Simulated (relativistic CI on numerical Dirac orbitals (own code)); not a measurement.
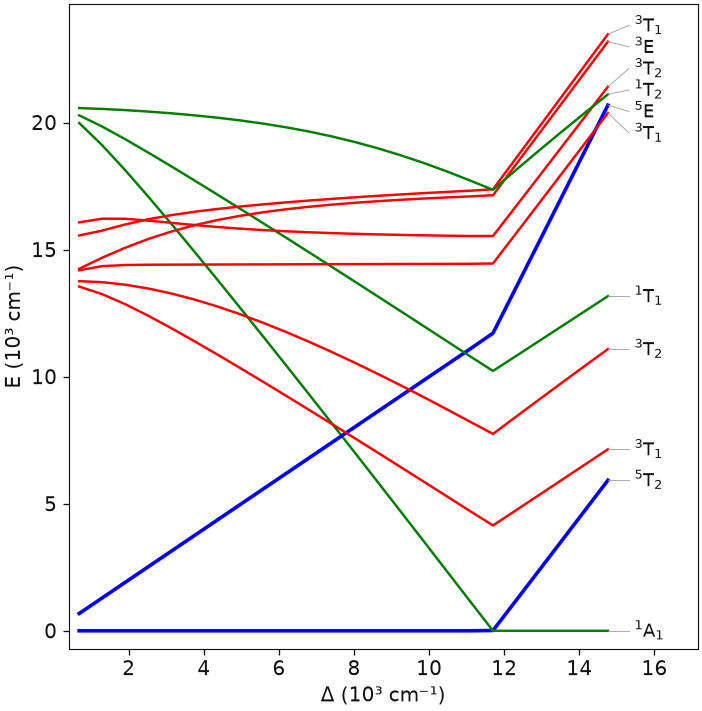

Term energies above the ground term against the cubic field splitting, with B = 680 cm⁻¹, C = 2,750 cm⁻¹. Parametric ligand-field model of a d shell (Racah B and C, crystal field, no spin-orbit coupling), computed by exact diagonalisation. Parity subscripts are left off.

Question: Which d count and geometry does this diagram belong to?

Answer: d⁴ in a tetrahedral field (d⁶ in an octahedral field gives the same diagram). The ground state changes: ⁵T₂ from Δ = 680 cm⁻¹, then ¹A₁ from Δ = 11,700 cm⁻¹. This is a change of spin, from S = 2.0 to S = 0.0, between Δ = 11,080 cm⁻¹ and Δ = 11,700 cm⁻¹. At Δ = 14,140 cm⁻¹ the lowest spin-allowed transitions from ¹A₁ go to ¹T₁ at 12,600 cm⁻¹ (796 nm), ¹T₂ at 20,400 cm⁻¹ (491 nm) and ¹E at 26,500 cm⁻¹ (377 nm).
